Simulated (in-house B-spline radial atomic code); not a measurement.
All numbers are computed, not measured: scalar-relativistic (spin-free one-electron X2C) PW91, spin-polarised, spherical fractional occupations, Fermi nucleus, basis-set limit (an in-house B-spline radial code). The occupation of the 5f shell is varied from Mt⁶⁺ ([Rn] 5f13 6d4 (high spin)) to Mt⁵⁺ ([Rn] 5f14 6d4 (high spin)), with spherical fractional occupations. Wanted, and plotted below: the total energy less the straight line between the end points, and the eigenvalue of 5f↓ (the dashed line is minus the energy to take the whole electron out).

The curve is convex (below the straight line), with the largest deviation among the points computed, −2.74 eV, at 0.5. The end points differ by 118.7 eV, the energy to take the electron out. The eigenvalue, which is the slope of the energy (Janak's theorem), moves from −129.8 eV at 0 to −107.9 eV at 1; for a straight line it would stay constant, and a parabola would sag by an eighth of this change, scaled to a whole electron, 2.74 eV. Convexity is the mark of the delocalisation error, which puts fractional charges too low; for p, d and f shells the spherical spreading of the fraction adds to it. The shell lies under occupied ones, so the straight line is a guide here rather than an exact condition.

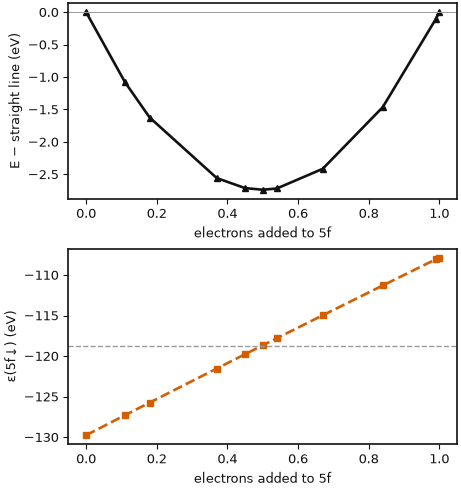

Timing: 11 timed runs behind this needed 0.2 to 0.33 s of wall time each (median 0.21 s), on one thread (processor not recorded).
